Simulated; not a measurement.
Saddle-point search, with input and output: CH$_{5}$FGe

The run: saddle-point search of CH$_{5}$FGe, SMILES [CH3][GeH2][F]. Method and program: HF/LANL2DZ, RHF, core potentials LANL2DZ.

The run did not end well. The geometry was optimised with HF/LANL2DZ.

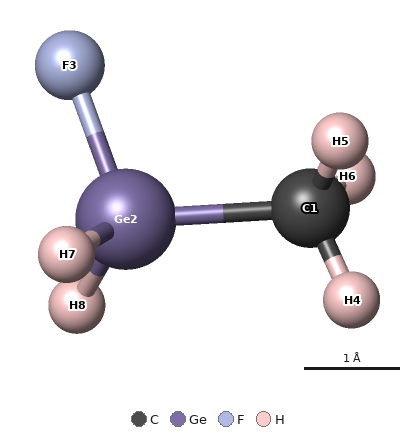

Fig. 1: The input geometry (ball-and-stick view, seen at a tilt; atoms are numbered from 1 in the order of the input). Sticks mark near contacts.

Input:
```yaml
crystal:
  periodic: [false, false, false]
  atoms:
    - {symbol: C, position_ang: [-0.604231, 0.786647, -0.330874]}
    - {symbol: Ge, position_ang: [0.464557, -0.742746, 0.219321]}
    - {symbol: F, position_ang: [1.632799, -0.141680, 1.399017]}
    - {symbol: H, position_ang: [-1.349041, 0.491186, -1.061354]}
    - {symbol: H, position_ang: [0.026132, 1.548872, -0.772314]}
    - {symbol: H, position_ang: [-1.112662, 1.218772, 0.522339]}
    - {symbol: H, position_ang: [1.289157, -1.343649, -0.918669]}
    - {symbol: H, position_ang: [-0.346696, -1.817378, 0.942587]}
basis:
  gaussian:
    orbitals: LANL2DZ.json
hamiltonian:
  xc: hf
saddle:
  max_steps: 60
```

Launched with:
```bash
dft run job.yaml --threads 1 --pin off --max-ram 2610MiB --events-out events.jsonl --progress --plain --runs-dir runs
```

Output:
```
Functional definition: HF
  name "HF"
  exchange = exact_x
  correlation = 0
468 factors; integrals over basis functions are off by at most 2.9e-4 eV
mean field evaluation 1: about -3913.1132 eV, gradient 3.0e1 eV
mean field evaluation 2: about -3913.1145 eV, gradient 3.0e1 eV
mean field evaluation 4: about -3915.1406 eV, gradient 2.0e0 eV
mean field evaluation 8: about -3915.1565 eV, gradient 1.5e-4 eV
mean field -3915.15651459 eV, -143.8793481227 hartree, gradient 1.4e-5 eV, S^2 0.000000; 0 other end points of the search recorded, 0 dependent functions left out
the calculation of the forces begins
reference -3915.15651459 eV, -143.8793481227 hartree; 12, 12 occupied and 24, 24 virtual orbitals, 468 factors
saddle search: the rotation starts from a random direction (saddle.seed = 0)
these checks for a lower state are left out or cut short: stability, starts, cluster_reference, orbital_swaps, neighbouring_geometries, increment
468 factors; integrals over basis functions are off by at most 3.0e-4 eV
mean field evaluation 16: about -3915.1547 eV, gradient 2.3e-4 eV
mean field -3915.15472913 eV, -143.8792825082 hartree, gradient 1.1e-6 eV, S^2 0.000000; 0 other end points of the search recorded, 0 dependent functions left out
[... from here on the field's lines of each further geometry are left out, up to the last ...]
the calculation of the forces begins
reference -3915.15650933 eV, -143.8793479296 hartree; 12, 12 occupied and 24, 24 virtual orbitals, 468 factors
these checks for a lower state are left out or cut short: stability, starts, cluster_reference, orbital_swaps, neighbouring_geometries, increment
468 factors; integrals over basis functions are off by at most 2.9e-4 eV
mean field -3915.15651142 eV, -143.8793480061 hartree, gradient 1.1e-6 eV, S^2 0.000000; 0 other end points of the search recorded, 0 dependent functions left out
the calculation of the forces begins
reference -3915.15651142 eV, -143.8793480061 hartree; 12, 12 occupied and 24, 24 virtual orbitals, 468 factors
saddle step   1: F+E_penalty+E_count = -3915.15651459 eV  max|allowed force component| = 9.075e-3 eV/Å  curvature = +0.0829 eV/Å²  mode residual = 5.02e-2 eV/Å²  Δτ_max = 0.0000 Å  (35 rotations, 43 force calls, 905 SCF iters)  cluster: 3 rotations left out, max|force component along them| = 1.339e-8 eV/Å
Error: the saddle search stopped after 1 steps at a force within `saddle.f_tol`, on a geometry that it can call neither a saddle nor a minimum. The deciding curvature is +0.083 ± 0.078 eV/Å² (`saddle.curvature_tol` = 5.0e-2) with a residual of 5.02e-2 eV/Å² (`saddle.rotation.residual_tol` = 1.0e-1); the other curvature read beside it is +0.084 ± 0.078 eV/Å². A curvature within its tolerance of zero comes of noisy forces (tighten `saddle.dr2_threshold` and, under a hybrid functional on plane waves, `saddle.exx_energy_threshold`; in a Gaussian basis set `accuracy: high`), of a flat stretch of a valley (tighten `saddle.f_tol`), or of solves that end off the electron count, as they can under `cold` smearing where the levels leave a gap (set `scf.occupations.method` to `fixed`, `gaussian`, `fermi_dirac` or, not under a hybrid functional, `methfessel_paxton`). For a residual above its tolerance raise `saddle.rotation.max_rotations` and `saddle.rotation.max_unguided_rotations`, or loosen `saddle.rotation.residual_tol` where the forces' noise keeps it out of reach. The ± is a reading's asymmetry, taken as the error of a positive curvature. Such a curvature stays undecided where it or the other curvature read, less its own ±, is not over `saddle.curvature_tol`. A negative one must be confirmed at half of `saddle.amplitude`, with the atoms moved between the exchange–correlation grid's points (not under `hamiltonian.xc: hf`) and by an estimate at the nearby stationary point. Where `saddle.amplitude` is far under its default, raise it towards the default first. Otherwise see `saddle.amplitude`
F+E_penalty+E_count at the last step = -3915.15651459 eV
to start another search from the last step: its geometry and its mode (saddle.mode_guess, Cartesian):
  atoms:
    - { symbol: C, position_ang: [-0.60423100, 0.78664700, -0.33087400] }
    - { symbol: Ge, position_ang: [0.46455700, -0.74274600, 0.21932100] }
    - { symbol: F, position_ang: [1.63279900, -0.14168000, 1.39901700] }
    - { symbol: H, position_ang: [-1.34904100, 0.49118600, -1.06135400] }
    - { symbol: H, position_ang: [0.02613200, 1.54887200, -0.77231400] }
    - { symbol: H, position_ang: [-1.11266200, 1.21877200, 0.52233900] }
    - { symbol: H, position_ang: [1.28915700, -1.34364900, -0.91866900] }
    - { symbol: H, position_ang: [-0.34669600, -1.81737800, 0.94258700] }
  mode_guess:
    - [0.01022340, 0.00352844, -0.01231694]
    - [0.01567329, 0.00379558, -0.01911503]
    - [-0.22687189, -0.06106226, 0.25363556]
    - [-0.30967700, -0.08668741, 0.35324152]
    - [-0.08148448, -0.17021380, -0.43857395]
    - [0.39391117, 0.26170476, 0.08505082]
    - [0.24784717, 0.17312336, 0.06024500]
    - [-0.04962164, -0.12418866, -0.28216698]
```

Outcome:

- outcome: not converged
- hardware: 1 thread of AMD EPYC (Zen 5), 128 GiB of memory available, shared host
- wall time: 7.8 s
- peak memory: 0.1 GiB

What went wrong:

The run did not converge: “the saddle search stopped after 1 steps at a force within `saddle.f_tol`, on a geometry that it can call neither a saddle nor a minimum. The deciding curvature is +0.083 ± 0.078 eV/Å² (`saddle.curvature_tol` = 5.0e-2) with a residual of 5.02e-2 eV/Å² (`saddle.rotation.residual_tol` = 1.0e-1); the other curvature read beside it is +0.084 ± 0.078 eV/Å² …” Its last values are not results.
